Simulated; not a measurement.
# States across siloxane 1, amine ends, between Au electrodes

The density of states of siloxane 1, amine ends, between Au electrodes, layer by layer along the current (PBE). Dotted lines bound the molecule, the dashed one is the Fermi level; the scale's end colour stands for higher values too. Spin–orbit coupling is left out.

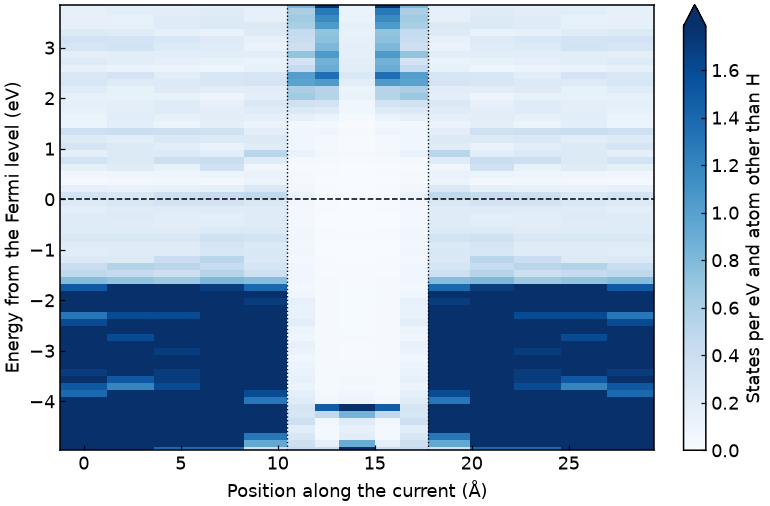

Within 0.15 eV of the Fermi level the electrodes' full layers have about 0.32 states per eV and atom. In the molecule's layers it is about 0.078 (N), about 0.017 (Si) and about 0.0074 (O), counted for each atom other than hydrogen. How many electrons get through, the map alone doesn't tell. Semilocal functionals put a molecule's levels too close to the Fermi level, which as a rule makes such junctions conduct too well.

Unless a measurement is named, the values are calculated.

Cost of the run (SCF, transmission and DOS, PBE, Si2H8Au74N2O, 87 atoms, k-mesh 4×4×1, cutoff 420 eV): 7.8 min of wall time on 1 × NVIDIA GB200 (shared by up to 2 runs) with 16 threads of Arm Neoverse V2, shared host.
